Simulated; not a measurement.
# KZnF3 (001), KF faces on Ag(100): work function and capacitance

How does KZnF3 (001), KF faces on Ag(100) act as a gate dielectric or work-function layer?

Method: plane-wave DFT, PBE-D3(BJ), built-in PAW.

## (1) The structure

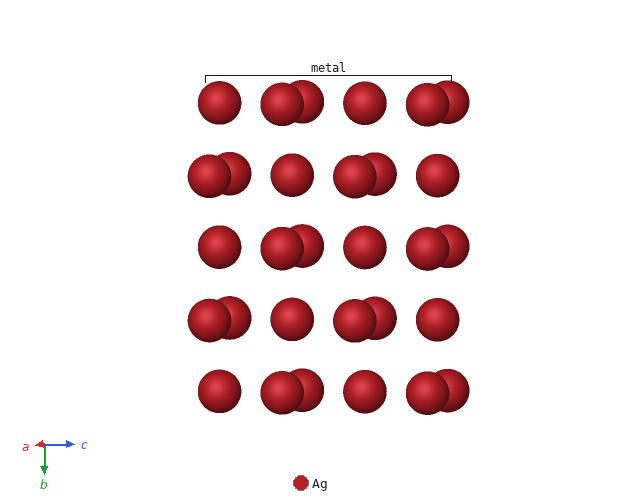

The starting structure, seen from the side, with the c axis across the page (silver red). 1×2×1 cells are drawn. Some periodic images of atoms are drawn too.

The cell holds 8 atoms: 8 Ag. Cell: a = 4.050 Å, b = 4.050 Å, c = 24.183 Å, α = 90.0°, β = 90.0°, γ = 90.0°. Vacuum lies along c.

## (2) The bare metal

The metal alone, strained to the film's lattice, gives the work function from which the change is counted. The dipole correction removes the false field that a one-sided slab makes across the periodic vacuum, so each face gets a flat vacuum level of its own.

The input, input.yaml:

```yaml
crystal:
  lattice:
    - [4.05, 0.0, 0.0]
    - [0.0, 4.05, 0.0]
    - [0.0, 0.0, 24.1834263866]
  atoms:
    - { symbol: Ag, position: [0.0, 0.5, 0.372155701] }
    - { symbol: Ag, position: [0.5, 0.0, 0.372155701] }
    - { symbol: Ag, position: [0.0, 0.0, 0.4573852337] }
    - { symbol: Ag, position: [0.5, 0.5, 0.4573852337] }
    - { symbol: Ag, position: [0.0, 0.5, 0.5426147663] }
    - { symbol: Ag, position: [0.5, 0.0, 0.5426147663] }
    - { symbol: Ag, position: [0.0, 0.0, 0.627844299] }
    - { symbol: Ag, position: [0.5, 0.5, 0.627844299] }
kpoints:
  mp_grid: { grid: [8, 8, 1] }
hamiltonian:
  xc: pbe
  dispersion: d3bj
scf:
  occupations: { method: fermi_dirac, width: 0.1 }
  convergence: { dr2_threshold: 1.0e-09 }
efield:
  axis: 3
  dipole_correction: true
  ramp_position: 0.97
  ramp_width: 0.06
relax:
  f_tol: 0.01
  max_steps: 90
  constraints: [{ sites: [0, 1, 2, 3] }]
output:
  write_potential: true
  write_density: true
  volumetric_format: npy
```

Started as:

```
dft run input.yaml --threads 4 --pin off --max-ram 12288MiB --backend cpu --events-out ev --progress --plain --runs-dir out
```

Numbers of over 12 decimals in the logs are rounded to 6 here.

The log of the run:

```text
Engine: dft, aarch64-unknown-linux-gnu
Pseudopotentials: kind: paw
Pseudopotential: Ag, paw, valence charge 19, recommended cutoff 420 eV (normal), Ag.paw
Functional definition: PBE
  parameter kappa = 0.804
  parameter beta = 0.066725
  exchange = pbe_x(kappa = kappa, mu = beta*pi^2/3)
  correlation = pbe_c(beta = beta)
Crystal: 8 atoms, lattice volume = 396.669 Å³
Basis set: ecut = 420 eV, 7809 PW (Γ), exchange–correlation on 60×60×324 points (8 copies of the dense FFT grid, shifted against one another)
Bands: 92, of which v1, the nominal top of the filled ones, is band 76 counted from 1 (75 counted from 0)
Symmetry: 16 space group operations
k-points: 15 of 64
Non-local potential: Ag, projectors of the file, l = 0: 3, l = 1: 2, l = 2: 2, l = 3: 1
PAW form: soft (Blöchl's): semilocal exchange-correlation on the pseudo side does not see the compensation charge
PAW one-centre angular grid: Ag, 590 points (default); XC on 64 Gauss nodes
Initial density: superposition of atomic densities (neutral atoms: chi_scale 0, normalization atom), corrected by the library's trained network
Initial wavefunctions: pseudopotential atomic-orbital guess
Functional: x = pbe(κ = 0.804, μ = 0.219515), c = pbe(β = 0.066725)
SCF iter   1: F=—  HF=-60726.097019 eV  |F-HF|=—  |Δ(HF+E_count)|=         —  Δρ=9.50e-4  dr2=9.03e-3  ethr=1.77e-3  p=0.000 e·Å  D=3.17e-13 V/Å  ΔV_dip=-0.00 eV  dr2_dipole=3.89e-10  V_vac-E_F(+/−)=4.21/4.21 eV  ⟨swp⟩=7.0  Hψ=5539  notcnv=0  defer=32
efield: sawtooth ramp at fractional position 0.9700 (set: `efield.ramp_position`, or a place that a band, a saddle search or an elastic batch's reference lends), width 0.0600; the density the first Hamiltonian is built on has a dipole p = 0.000 e·Å; the dipole correction subtracts the counter field D = 3.17e-13 V/Å, which shifts the + side's vacuum level by -0.00 eV against the − side's; the planar-averaged density in the ramp window peaks in size at 5.8e-6 e/Å³
preconditioner: auto → LDOS  [metal: Δε(μ)=0.025 eV  Ē_g=9.054 eV  σ=0.100 eV  W_gap=0.06  n_scr=88 (ndim 8)  ℏωp=17.5 eV  f_vac=0.608  D(μ)=3.18/eV (n_scr^D=8)  β→1.0]
SCF iter   2: F=—  HF=-60726.107125 eV  |F-HF|=—  |Δ(HF+E_count)|=   1.01e-2  Δρ=7.77e-4  dr2=2.41e-3  ethr=5.94e-6  p=-0.000 e·Å  D=-7.32e-7 V/Å  ΔV_dip=0.00 eV  dr2_dipole=6.34e-8  V_vac-E_F(+/−)=4.24/4.24 eV  ⟨swp⟩=2.9  Hψ=3194  notcnv=0  defer=80
SCF iter   3: F=—  HF=-60726.106746 eV  |F-HF|=—  |Δ(HF+E_count)|=   3.79e-4  Δρ=4.28e-4  dr2=6.30e-4  ethr=1.59e-6  p=-0.000 e·Å  D=-2.62e-6 V/Å  ΔV_dip=0.00 eV  dr2_dipole=9.29e-10  V_vac-E_F(+/−)=4.24/4.24 eV  ⟨swp⟩=2.8  Hψ=2565  notcnv=0  defer=80
SCF iter   4: F=—  HF=-60726.106601 eV  |F-HF|=—  |Δ(HF+E_count)|=   1.45e-4  Δρ=7.57e-5  dr2=3.47e-5  ethr=4.15e-7  p=0.000 e·Å  D=1.35e-6 V/Å  ΔV_dip=-0.00 eV  dr2_dipole=9.71e-11  V_vac-E_F(+/−)=4.24/4.24 eV  ⟨swp⟩=2.0  Hψ=1932  notcnv=0  defer=80
SCF iter   5: F=—  HF=-60726.106576 eV  |F-HF|=—  |Δ(HF+E_count)|=   2.52e-5  Δρ=3.29e-5  dr2=4.16e-6  ethr=2.28e-8  p=-0.000 e·Å  D=-5.58e-7 V/Å  ΔV_dip=0.00 eV  dr2_dipole=1.44e-10  V_vac-E_F(+/−)=4.24/4.24 eV  ⟨swp⟩=2.1  Hψ=1950  notcnv=0  defer=80
SCF iter   6: F=—  HF=-60726.107178 eV  |F-HF|=—  |Δ(HF+E_count)|=   6.02e-4  Δρ=7.59e-6  dr2=3.61e-7  ethr=2.73e-9  p=0.000 e·Å  D=3.11e-7 V/Å  ΔV_dip=-0.00 eV  dr2_dipole=1.05e-11  V_vac-E_F(+/−)=4.24/4.24 eV  ⟨swp⟩=2.0  Hψ=1992  notcnv=0  defer=80
SCF iter   7: F=—  HF=-60726.107178 eV  |F-HF|=—  |Δ(HF+E_count)|=   1.43e-7  Δρ=3.36e-6  dr2=6.19e-8  ethr=2.38e-10  p=-0.000 e·Å  D=-8.58e-8 V/Å  ΔV_dip=0.00 eV  dr2_dipole=1.62e-11  V_vac-E_F(+/−)=4.24/4.24 eV  ⟨swp⟩=2.0  Hψ=1951  notcnv=0  defer=80
SCF iter   8: F=—  HF=-60726.107178 eV  |F-HF|=—  |Δ(HF+E_count)|=   1.57e-8  Δρ=8.94e-7  dr2=3.52e-9  ethr=4.07e-11  p=0.000 e·Å  D=1.49e-7 V/Å  ΔV_dip=-0.00 eV  dr2_dipole=1.80e-12  V_vac-E_F(+/−)=4.24/4.24 eV  ⟨swp⟩=2.0  Hψ=1943  notcnv=0  defer=80
SCF iter   9: F=-60726.107178 eV  HF=-60726.107178 eV  |F-HF|=3.46e-9  |Δ(HF+E_count)|=   2.91e-9  Δρ=3.61e-7  dr2=5.46e-10  ethr=1.00e-12  p=0.000 e·Å  D=3.59e-8 V/Å  ΔV_dip=-0.00 eV  dr2_dipole=1.56e-13  V_vac-E_F(+/−)=4.24/4.24 eV  ⟨swp⟩=8.0  Hψ=7880  notcnv=0
SCF 1 converged in 9 iterations: F = -60726.107178 eV  dr2 = 5.46e-10
  greatest PAW one-centre occupation: 1.000 electrons in one spin orbital (limit 2), on the Ag atom at site 3 (counted from 0), in its partial waves of l = 0
relax step   1: F+E_penalty+E_count = -60726.10717796 eV  Δ(F+E_penalty+E_count) = +0.000e0 eV  max|allowed force component| = 6.581e-2 eV/Å  Δτ_max = 0.0000 Å  (9 SCF iters, accepted)
Initial density: handed on by an earlier stage of this run
Initial wavefunctions: those handed on with the density
iter 1 solved again at ethr=3.58e-7 eV; its pass at ethr=3.10e-3 eV (dr2=5.44e-4 eV) is discarded
SCF iter   1: F=—  HF=-60726.107117 eV  |F-HF|=—  |Δ(HF+E_count)|=         —  Δρ=3.91e-4  dr2=5.99e-4  ethr=3.58e-7  p=0.000 e·Å  D=5.24e-8 V/Å  ΔV_dip=-0.00 eV  dr2_dipole=3.38e-5  V_vac-E_F(+/−)=4.24/4.24 eV  ⟨swp⟩=3.0  Hψ=4672  notcnv=0  defer=101
efield: sawtooth ramp at fractional position 0.9700 (set: `efield.ramp_position`, or a place that a band, a saddle search or an elastic batch's reference lends), width 0.0600; the density the first Hamiltonian is built on has a dipole p = 0.000 e·Å; the dipole correction subtracts the counter field D = 5.24e-8 V/Å, which shifts the + side's vacuum level by -0.00 eV against the − side's; the planar-averaged density in the ramp window peaks in size at 8.5e-7 e/Å³
preconditioner: auto → LDOS  [metal: Δε(μ)=0.033 eV  Ē_g=9.050 eV  σ=0.100 eV  W_gap=0.08  n_scr=88 (ndim 8)  ℏωp=17.5 eV  f_vac=0.609  D(μ)=3.16/eV (n_scr^D=8)  β→1.0]
SCF iter   2: F=—  HF=-60726.107048 eV  |F-HF|=—  |Δ(HF+E_count)|=   6.94e-5  Δρ=2.78e-4  dr2=5.89e-4  ethr=3.58e-7  p=0.001 e·Å  D=2.89e-4 V/Å  ΔV_dip=-0.01 eV  dr2_dipole=7.64e-5  V_vac-E_F(+/−)=4.23/4.24 eV  ⟨swp⟩=2.1  Hψ=2308  notcnv=0  defer=101
SCF iter   3: F=—  HF=-60726.106946 eV  |F-HF|=—  |Δ(HF+E_count)|=   1.02e-4  Δρ=3.90e-5  dr2=1.36e-5  ethr=3.58e-7  p=0.000 e·Å  D=1.97e-4 V/Å  ΔV_dip=-0.00 eV  dr2_dipole=2.55e-6  V_vac-E_F(+/−)=4.23/4.24 eV  ⟨swp⟩=2.0  Hψ=1935  notcnv=0  defer=101
SCF iter   4: F=—  HF=-60726.106884 eV  |F-HF|=—  |Δ(HF+E_count)|=   6.19e-5  Δρ=3.85e-5  dr2=6.42e-6  ethr=8.97e-9  p=0.000 e·Å  D=2.17e-4 V/Å  ΔV_dip=-0.01 eV  dr2_dipole=1.32e-7  V_vac-E_F(+/−)=4.23/4.24 eV  ⟨swp⟩=2.0  Hψ=2289  notcnv=0  defer=101
SCF iter   5: F=—  HF=-60726.107496 eV  |F-HF|=—  |Δ(HF+E_count)|=   6.12e-4  Δρ=8.28e-6  dr2=4.10e-7  ethr=4.22e-9  p=0.000 e·Å  D=2.11e-4 V/Å  ΔV_dip=-0.01 eV  dr2_dipole=4.10e-8  V_vac-E_F(+/−)=4.23/4.24 eV  ⟨swp⟩=2.0  Hψ=2311  notcnv=0  defer=101
SCF iter   6: F=—  HF=-60726.107496 eV  |F-HF|=—  |Δ(HF+E_count)|=   3.16e-8  Δρ=1.17e-6  dr2=8.98e-9  ethr=2.69e-10  p=0.000 e·Å  D=2.16e-4 V/Å  ΔV_dip=-0.01 eV  dr2_dipole=1.79e-9  V_vac-E_F(+/−)=4.23/4.24 eV  ⟨swp⟩=2.2  Hψ=1953  notcnv=0  defer=101
SCF iter   7: F=-60726.107496 eV  HF=-60726.107496 eV  |F-HF|=3.63e-9  |Δ(HF+E_count)|=   1.92e-8  Δρ=3.53e-7  dr2=8.64e-10  ethr=1.00e-12  p=0.000 e·Å  D=2.17e-4 V/Å  ΔV_dip=-0.01 eV  dr2_dipole=6.21e-14  V_vac-E_F(+/−)=4.23/4.24 eV  ⟨swp⟩=8.0  Hψ=7831  notcnv=0
SCF 2 converged in 7 iterations: F = -60726.107496 eV  dr2 = 8.64e-10
  greatest PAW one-centre occupation: 1.000 electrons in one spin orbital (limit 2), on the Ag atom at site 5 (counted from 0), in its partial waves of l = 0
relax step   2: F+E_penalty+E_count = -60726.10749597 eV  Δ(F+E_penalty+E_count) = -3.180e-4 eV  max|allowed force component| = 4.717e-2 eV/Å  Δτ_max = 0.0199 Å  (7 SCF iters, accepted)
SCF iter   1: F=—  HF=-60726.107360 eV  |F-HF|=—  |Δ(HF+E_count)|=         —  Δρ=1.85e-4  dr2=1.31e-4  ethr=8.63e-7  p=0.000 e·Å  D=2.17e-4 V/Å  ΔV_dip=-0.01 eV  dr2_dipole=4.10e-6  V_vac-E_F(+/−)=4.23/4.24 eV  ⟨swp⟩=3.0  Hψ=3177  notcnv=0  defer=100
efield: sawtooth ramp at fractional position 0.9700 (set: `efield.ramp_position`, or a place that a band, a saddle search or an elastic batch's reference lends), width 0.0600; the density the first Hamiltonian is built on has a dipole p = 0.000 e·Å; the dipole correction subtracts the counter field D = 2.17e-4 V/Å, which shifts the + side's vacuum level by -0.01 eV against the − side's; the planar-averaged density in the ramp window peaks in size at 8.4e-7 e/Å³
preconditioner: auto → LDOS  [metal: Δε(μ)=0.034 eV  Ē_g=9.050 eV  σ=0.100 eV  W_gap=0.09  n_scr=88 (ndim 8)  ℏωp=17.5 eV  f_vac=0.609  D(μ)=3.16/eV (n_scr^D=8)  β→1.0]
SCF iter   2: F=—  HF=-60726.107322 eV  |F-HF|=—  |Δ(HF+E_count)|=   3.81e-5  Δρ=1.40e-4  dr2=1.49e-4  ethr=8.64e-8  p=0.000 e·Å  D=8.50e-5 V/Å  ΔV_dip=-0.00 eV  dr2_dipole=1.83e-5  V_vac-E_F(+/−)=4.24/4.24 eV  ⟨swp⟩=2.3  Hψ=2622  notcnv=0  defer=100
SCF iter   3: F=—  HF=-60726.107293 eV  |F-HF|=—  |Δ(HF+E_count)|=   2.86e-5  Δρ=2.20e-5  dr2=4.14e-6  ethr=8.64e-8  p=0.000 e·Å  D=1.41e-4 V/Å  ΔV_dip=-0.00 eV  dr2_dipole=6.47e-7  V_vac-E_F(+/−)=4.24/4.24 eV  ⟨swp⟩=2.0  Hψ=1940  notcnv=0  defer=100
SCF iter   4: F=—  HF=-60726.107863 eV  |F-HF|=—  |Δ(HF+E_count)|=   5.70e-4  Δρ=2.62e-5  dr2=2.72e-6  ethr=2.73e-9  p=0.000 e·Å  D=1.32e-4 V/Å  ΔV_dip=-0.00 eV  dr2_dipole=4.99e-8  V_vac-E_F(+/−)=4.24/4.24 eV  ⟨swp⟩=2.7  Hψ=2432  notcnv=0  defer=100
SCF iter   5: F=—  HF=-60726.107862 eV  |F-HF|=—  |Δ(HF+E_count)|=   6.04e-7  Δρ=3.43e-6  dr2=9.39e-8  ethr=1.79e-9  p=0.000 e·Å  D=1.38e-4 V/Å  ΔV_dip=-0.00 eV  dr2_dipole=1.40e-8  V_vac-E_F(+/−)=4.24/4.24 eV  ⟨swp⟩=2.1  Hψ=2362  notcnv=0  defer=100
SCF iter   6: F=—  HF=-60726.107862 eV  |F-HF|=—  |Δ(HF+E_count)|=   1.98e-8  Δρ=5.86e-7  dr2=1.41e-9  ethr=6.18e-11  p=0.000 e·Å  D=1.36e-4 V/Å  ΔV_dip=-0.00 eV  dr2_dipole=1.42e-10  V_vac-E_F(+/−)=4.24/4.24 eV  ⟨swp⟩=2.0  Hψ=1950  notcnv=0  defer=100
SCF iter   7: F=-60726.107862 eV  HF=-60726.107862 eV  |F-HF|=8.08e-10  |Δ(HF+E_count)|=   7.08e-9  Δρ=2.15e-7  dr2=2.74e-10  ethr=1.00e-12  p=0.000 e·Å  D=1.36e-4 V/Å  ΔV_dip=-0.00 eV  dr2_dipole=1.02e-11  V_vac-E_F(+/−)=4.24/4.24 eV  ⟨swp⟩=7.1  Hψ=7254  notcnv=0
SCF 3 converged in 7 iterations: F = -60726.107862 eV  dr2 = 2.74e-10
relax step   3: F+E_penalty+E_count = -60726.10786238 eV  Δ(F+E_penalty+E_count) = -3.664e-4 eV  max|allowed force component| = 5.745e-4 eV/Å  Δτ_max = 0.0090 Å  (7 SCF iters, accepted)
NSCF: frozen V_eff on 15 k-points
the band table was solved once a step of the walk had ended and its energy, with any forces and stress, was formed, with the checks that follow a solve (7207 applications of the Hamiltonian). They found nothing against the state; the energy, forces and stress were not computed again (output.eigenvalues in the input reference)
WARN: The output density's exchange-correlation potential varies sharply where the density is thin. Do not read a vacuum level from v_tot or v_xc, or from such a field of the output density. On a cell that repeats whose density bears no net charge and no dipole along the vacuum's axis use v_es (v_loc + v_h of the components); under efield.dipole_correction with no amplitude use v_es + v_field, which holds any externa [...]
SCF converged after 7 iterations
Free energy (F): -60726.107862 eV
Harris-Foulkes:  -60726.107862 eV  (|F-HF|=8.08e-10)
Internal energy: -60726.008801 eV  (E = F + TS)
E sigma→0 (E₀):  -60726.058332 eV
Entropy (-TS):   -0.099061 eV (-12.383 meV/atom)
Fermi energy:    3.232424 eV
Dipole field:    D = 0.000133 V/Å  (p = 0.000291 e·Å, saw-weighted, corrected)
Work function:   Φ+ = 4.2363 eV   Φ− = 4.2395 eV
Levels:          The Fermi level and band energies are counted from a zero that moves with the ramp; work functions are not
--- Per-component energies (eV) ---
  E_band       = -4005.323821
  E_kinetic    = 4219.813044
  E_local      = -245745.426080  (includes V_loc(G=0)·N_el)
  E_nonlocal   = 641.765309
  E_hartree    = 121025.506912
  E_xc         = -1476.719558
  E_vxc        = -1875.904930  (∫ρ·V_xc dr)
  E_paw        = -31218.593215  (= ΣΔE_a)
  E_vpaw       = -3296.593316  (= ΣTr[D̂ρ^β])
  E_aug_tail   = 0.002572  (compensation charges beyond the density's cutoff)
  E_efield     = 0.000000  (sawtooth field / dipole correction)
  E_vefield    = -0.000061  (∫n·V_field dr)
  E_ewald      = 91831.090687
  E_disp       = -3.448473  (pairwise vdW)
  E_smearing   = -0.099061  (= −TS)
  E_closure    = 0.000000  (closes the sum)
  Σ components = -60726.107862   (vs F -60726.107862, Δ=0.00e0)
--- Forces (eV/Å), atoms counted from 1 ---
  atom   1  Ag     0.00000000     0.00000000     0.03126018
  atom   2  Ag     0.00000000     0.00000000     0.03126018
  atom   3  Ag    -0.00000000     0.00000000    -0.03166120
  atom   4  Ag    -0.00000000     0.00000000    -0.03166120
  atom   5  Ag     0.00000000     0.00000000     0.00057450
  atom   6  Ag     0.00000000     0.00000000     0.00057450
  atom   7  Ag    -0.00000000     0.00000000    -0.00017925
  atom   8  Ag    -0.00000000     0.00000000    -0.00017925
  max |Σ_I F_I| component: 1.15e-5 eV/Å
--- Band table (eV; the first three rows and the last of 15) ---
  k-point 0: bands = [... 72 lower, 0.4938, 0.7515, 0.7576, 2.9285, 4.4210, 5.7261, 5.7261, 7.3194, ... 12 higher]
  k-point 1: bands = [... 72 lower, 0.5845, 0.6164, 0.8564, 3.1681, 4.6916, 4.7417, 6.1173, 6.4007, ... 12 higher]
  k-point 2: bands = [... 72 lower, 0.3034, 0.3569, 1.4868, 2.9207, 3.8020, 4.5039, 5.5564, 6.4639, ... 12 higher]
  k-point 14: bands = [... 72 lower, 2.8189, 2.8189, 2.8219, 2.8219, 3.3802, 3.3802, 3.3863, 3.3863, ... 12 higher]
--- Relaxed structure (3 steps of the walk, 3 accepted, 0 SCFs on fresh bases) ---
  F+E_penalty+E_count = -60726.10786238 eV   max|allowed force component| = 5.745e-4 eV/Å
  atoms:
    - { symbol: Ag, position: [0.0, 0.5, 0.372156] }
    - { symbol: Ag, position: [0.5, 0.0, 0.372156] }
    - { symbol: Ag, position: [0.0, 0.0, 0.457385] }
    - { symbol: Ag, position: [0.5, 0.5, 0.457385] }
    - { symbol: Ag, position: [5.213975798291861e-19, 0.5, 0.543064] }
    - { symbol: Ag, position: [0.5, 0, 0.543064] }
    - { symbol: Ag, position: [0, 0, 0.627895] }
    - { symbol: Ag, position: [0.5, 0.5, 0.627895] }
```

Elapsed: 38 s, on 4 threads of Arm Neoverse V1, shared host; peak memory 1.1 GiB.

Relaxation path:

```
step  energy less that of the first step (eV)  largest force component (eV/Å)
   1                                   0.0000                          0.0658
   2                                  -0.0003                          0.0472
   3                                  -0.0007                          0.0006
```

The run keeps the 16 symmetry operations that it works with, so distortions that break them were not tested.

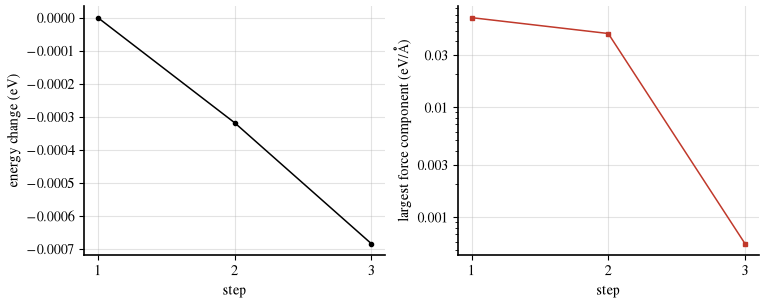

Energy and largest force along the relaxation.

The atoms that moved most (Å):

```
atom     dx     dy     dz  length
 Ag6  0.000  0.000  0.011   0.011
 Ag5  0.000  0.000  0.011   0.011
```

Numbers from this step:

```yaml
energy_at_zero_smearing: -60726.0583 eV
work_function_upper_face: 4.236 eV
dipole_along_the_normal: 2.91e-4 e·Å
```

Running mean over 2.061 and then 4.05 Å of the planar mean; the ramp of the sawtooth is left out. Electron's electrostatic potential energy less the Fermi level against z:

```
z (Å)  electron's electrostatic potential energy less the Fermi level (eV)
    3                                                                 4.24
    4                                                                 4.23
    5                                                                 4.17
    6                                                                 3.50
    7                                                                 1.40
    8                                                                -1.13
    9                                                                -3.65
   10                                                                -5.60
   11                                                                -6.12
   12                                                                -6.17
   13                                                                -6.16
   14                                                                -5.82
   15                                                                -4.12
   16                                                                -1.62
   17                                                                0.932
   18                                                                 3.20
   19                                                                 4.13
   20                                                                 4.23
   21                                                                 4.24
```

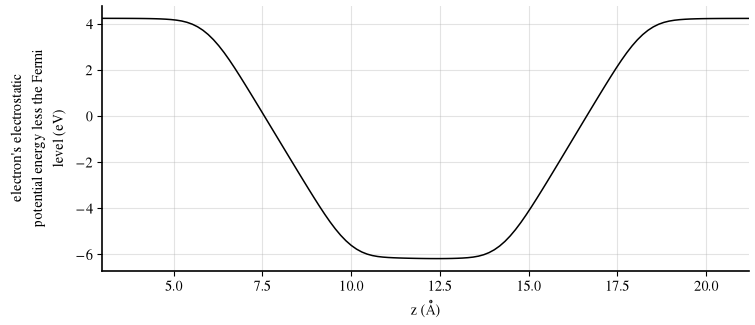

Electron's electrostatic potential energy less the Fermi level, plotted against z.

The relaxation took 3 steps and lowered the energy by 6.8e-4 eV; the largest force on the free atoms ends at 5.7e-4 eV/Å.

The work function of the upper face is 4.24 eV.

[end of part 1 of 5]

[Logs are printed without paths, hosts, clocks, repeated set-up lines and the standing remarks that a program may print on its own settings, such as how far it seeks lower states.]

[Hosts, paths, dates, database ids (printed as entryN), source tags and the programs' standing remarks are cut or masked in the printed files.]

[Maps of the electrostatic potential energy from the program leave out the sawtooth potential of an applied field or a dipole correction, so their vacuum need not be flat; planar profiles and work functions include it.]
